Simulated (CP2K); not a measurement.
**GFN2-xTB run of C4H2N (SMILES [CH2]C#CC#N)**

Aim: the vertical ionisation energy of C4H2N at GFN2-xTB, from 2 runs. 

Program for the calculation: CP2K 2026.2.

1 further run of the same task is left out (it didn't finish).

## 1. The molecule

The species is C4H2N (7 atoms), meant as a doublet with charge 0. As SMILES, `[CH2]C#CC#N`. The coordinates come from a GFN2-xTB relaxation.

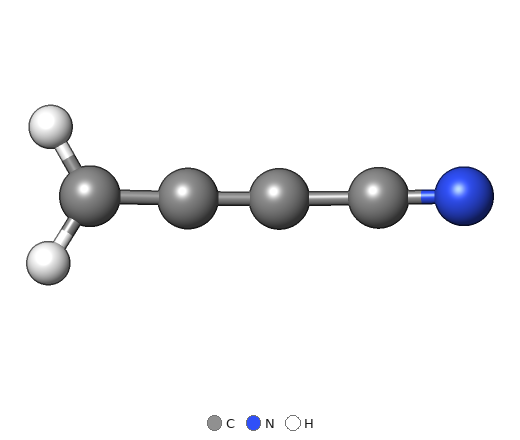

Viewed from a chosen angle; carbon grey, nitrogen blue, hydrogen white.

## 2. Energy and gradient at GFN2-xTB

The input, molecule.pdb:

```
HETATM    1 C    MOL A   1      -0.693   0.998   1.157  1.00  0.00           C
HETATM    2 C    MOL A   1      -0.201   0.236   0.182  1.00  0.00           C
HETATM    3 C    MOL A   1       0.283  -0.466  -0.716  1.00  0.00           C
HETATM    4 C    MOL A   1       0.910  -1.317  -1.542  1.00  0.00           C
HETATM    5 N    MOL A   1       1.476  -2.066  -2.220  1.00  0.00           N
HETATM    6 H    MOL A   1      -1.584   0.712   1.689  1.00  0.00           H
HETATM    7 H    MOL A   1      -0.191   1.903   1.451  1.00  0.00           H
END
```

The input, gas.inp:

```
&GLOBAL
 PROJECT_NAME gas
 RUN_TYPE ENERGY_FORCE
 PRINT_LEVEL MEDIUM
&END GLOBAL

&FORCE_EVAL
 METHOD Quickstep
 &DFT
  MULTIPLICITY 2
  UKS T
  &QS
   METHOD XTB
   EPS_DEFAULT 1.0E-10
   &XTB
    GFN_TYPE TBLITE
    &TBLITE
     METHOD GFN2
    &END TBLITE
    CHECK_ATOMIC_CHARGES F
   &END XTB
  &END QS
  &POISSON
   PERIODIC NONE
   POISSON_SOLVER ANALYTIC
  &END POISSON
  &SCF
   SCF_GUESS ATOMIC
   EPS_SCF 1.0E-07
   MAX_SCF 150
   ADDED_MOS 8
   &DIAGONALIZATION
    ALGORITHM STANDARD
   &END DIAGONALIZATION
   &MIXING
    METHOD DIRECT_P_MIXING
    ALPHA 0.4
   &END MIXING
   &SMEAR ON
    METHOD FERMI_DIRAC
    ELECTRONIC_TEMPERATURE [K] 300
   &END SMEAR
  &END SCF
  &PRINT
   &MOMENTS
    PERIODIC F
    REFERENCE COM
    MAX_MOMENT 1
   &END MOMENTS
   &MO ON
    ENERGIES T
    OCCUPATION_NUMBERS T
    NDIGITS 6
    &EACH
     QS_SCF 0
    &END EACH
    ADD_LAST NUMERIC
   &END MO
   &HIRSHFELD OFF
   &END HIRSHFELD
  &END PRINT
 &END DFT
 ! structure
 &SUBSYS
  ! vacuum box
  &CELL
   ABC 19.1 20 19.9
   PERIODIC NONE
  &END CELL
  &TOPOLOGY
   COORD_FILE_NAME molecule.pdb
   COORD_FILE_FORMAT PDB
   CONN_FILE_FORMAT OFF
   &CENTER_COORDINATES
   &END CENTER_COORDINATES
  &END TOPOLOGY
 &END SUBSYS
 ! extra output
 &PRINT
  &FORCES ON
  &END FORCES
 &END PRINT
&END FORCE_EVAL
```

Started as:

```console
OMP_NUM_THREADS=1 cp2k.psmp -i gas.inp -o gas.out
```

What it wrote:

```text
CP2K| version string:                                       CP2K version 2026.2
[...]
 GLOBAL| Method name                                                        CP2K
[...]
 GLOBAL| Run type                                                   ENERGY_FORCE
[...]
                             - Atoms:                                          7
[...]
                             - Spherical basis functions:                     22
[...]
 Number of electrons:                                                         12
[...]
  *** SCF run converged in    22 steps ***
[...]
  Fermi energy:                                                -0.36872814513609
[...]
 TB_DIPOLE| Moment [Debye]         -1.50734959       2.12630074       2.31161744
 TB_DIPOLE| Derivative [a.u.]       0.00000000       0.00000000       0.00000000
[...]
 ENERGY| Total FORCE_EVAL ( QS ) energy [hartree]            -12.340173243852721
 FORCES| Atomic forces [hartree/bohr]
 FORCES|   Atom     x               y               z               |f|
 FORCES|      1 -1.73332673E-03  1.41925159E-03  1.86863904E-03   2.91727758E-03
 FORCES|      2  2.03170605E-03 -1.94664271E-03 -2.31690536E-03   3.64490024E-03
 FORCES|      3  8.93980160E-05  1.66885991E-04  2.45693291E-03   2.46421636E-03
 FORCES|      4  1.90312395E-03 -2.63438923E-03 -2.09673105E-03   3.86757915E-03
 FORCES|      5 -1.88375488E-03  2.05294649E-03  3.39267666E-04   2.80681747E-03
 FORCES|      6 -2.53748249E-04  2.06105092E-04 -2.79757957E-04   4.30269680E-04
 FORCES|      7 -1.53398159E-04  7.35842778E-04  2.85547520E-05   7.52204070E-04
 FORCES| Sum     1.25008510E-16 -1.38561038E-16 -5.56873341E-17
 FORCES| Total atomic force                                       1.94749501E-16
[...]
```

Run time: 0.46 s. Hardware: 1 thread of Arm Neoverse N1, shared host; peak memory 0.14 GiB.

## 3. The singlet cation

molecule.pdb is that of step 2.

The input, run.inp:

```
&GLOBAL
 PROJECT_NAME run
 RUN_TYPE ENERGY_FORCE
 PRINT_LEVEL MEDIUM
&END GLOBAL
&FORCE_EVAL
 METHOD QS
 &DFT
  CHARGE 1
  MULTIPLICITY 1
  &QS
   METHOD XTB
   EPS_DEFAULT 1.0E-10
   &XTB
    GFN_TYPE TBLITE
    &TBLITE
     METHOD GFN2
    &END TBLITE
    CHECK_ATOMIC_CHARGES F
   &END XTB
  &END QS
  # no periodic images
  &POISSON
   PERIODIC NONE
   POISSON_SOLVER ANALYTIC
  &END POISSON
  # SCF settings
  &SCF
   SCF_GUESS ATOMIC
   EPS_SCF 1.0E-07
   MAX_SCF 150
   ADDED_MOS 2
   &DIAGONALIZATION
    ALGORITHM STANDARD
   &END DIAGONALIZATION
   &MIXING
    METHOD DIRECT_P_MIXING
    ALPHA 0.4
   &END MIXING
  &END SCF
  # extra output
  &PRINT
   &MOMENTS
    PERIODIC F
    REFERENCE COM
    MAX_MOMENT 1
   &END MOMENTS
   &MO ON
    ENERGIES T
    OCCUPATION_NUMBERS T
    NDIGITS 6
    &EACH
     QS_SCF 0
    &END EACH
    ADD_LAST NUMERIC
   &END MO
   &HIRSHFELD OFF
   &END HIRSHFELD
  &END PRINT
 &END DFT
 &SUBSYS
  &CELL
   ABC [angstrom] 19.1 20 19.9
   PERIODIC NONE
  &END CELL
  &TOPOLOGY
   COORD_FILE_NAME molecule.pdb
   COORD_FILE_FORMAT PDB
   CONN_FILE_FORMAT OFF
   &CENTER_COORDINATES
   &END CENTER_COORDINATES
  &END TOPOLOGY
 &END SUBSYS
 &PRINT
  &FORCES ON
  &END FORCES
 &END PRINT
&END FORCE_EVAL
```

Started as:

```console
OMP_NUM_THREADS=1 cp2k.psmp -i run.inp > run.out 2>&1
```

What it wrote:

```text
CP2K| version string:                                       CP2K version 2026.2
[...]
 GLOBAL| Method name                                                        CP2K
[...]
 GLOBAL| Run type                                                   ENERGY_FORCE
[...]
                             - Atoms:                                          7
[...]
                             - Spherical basis functions:                     22
[...]
 Number of electrons:                                                         22
[...]
  *** SCF run converged in    21 steps ***
[...]
  Fermi energy:                                                -0.65231538507775
[...]
 TB_DIPOLE| Moment [Debye]         -2.46727568       3.59176809       4.19254667
 TB_DIPOLE| Derivative [a.u.]       0.00000000       0.00000000       0.00000000
[...]
 ENERGY| Total FORCE_EVAL ( QS ) energy [hartree]            -11.829645240910578
 FORCES| Atomic forces [hartree/bohr]
 FORCES|   Atom     x               y               z               |f|
 FORCES|      1  4.92357555E-03 -8.85603237E-03 -1.06338776E-02   1.46884396E-02
 FORCES|      2 -6.88558464E-03  1.08807939E-02  1.10088558E-02   1.69410111E-02
 FORCES|      3  4.72546125E-03 -5.65524912E-03 -4.97419905E-04   7.38642358E-03
 FORCES|      4  3.01267345E-03 -5.10536503E-03 -9.15781007E-03   1.09090072E-02
 FORCES|      5 -2.40032794E-03  3.12827809E-03  3.29787412E-03   5.14039607E-03
 FORCES|      6 -6.60864413E-03 -1.63290694E-03  3.68638338E-03   7.74144591E-03
 FORCES|      7  3.23284647E-03  7.24048151E-03  2.29599419E-03   8.25514736E-03
 FORCES| Sum    -5.59448321E-17  1.68268177E-16  1.54824070E-16
 FORCES| Total atomic force                                       2.35402839E-16
[...]
```

Run time: 0.42 s. Hardware: 1 thread of Arm Neoverse N1, shared host; peak memory 0.14 GiB.

## 4. What came out

Level: GFN2-xTB.

```
                                                quantity         value
                             doublet C4H2N: total energy  -12.34017 Eh
doublet C4H2N: dipole moment (from atomic charges alone)        3.48 D
       doublet C4H2N: HOMO energy (highest over α and β)     -10.36 eV
        doublet C4H2N: LUMO energy (lowest over α and β)      -9.71 eV
                 doublet C4H2N: largest force on an atom    0.199 eV/Å
                            singlet cation: total energy  -11.82965 Eh
                             singlet cation: HOMO energy     -18.07 eV
                             singlet cation: LUMO energy     -17.43 eV
                           singlet cation: HOMO–LUMO gap       0.64 eV
                singlet cation: largest force on an atom    0.871 eV/Å
      vertical ionisation energy (to the singlet cation)     13.892 eV
```

In words: Removing an electron at fixed nuclei costs 13.89 eV (320 kcal/mol). Only the singlet of the ionised species was computed; a triplet could lie lower. xTB total energies overstate such differences by several eV unless an empirical shift is taken off; none is applied here. The dipole (doublet C4H2N) comes from point charges on the atoms alone, without atomic dipoles, so it is partial.
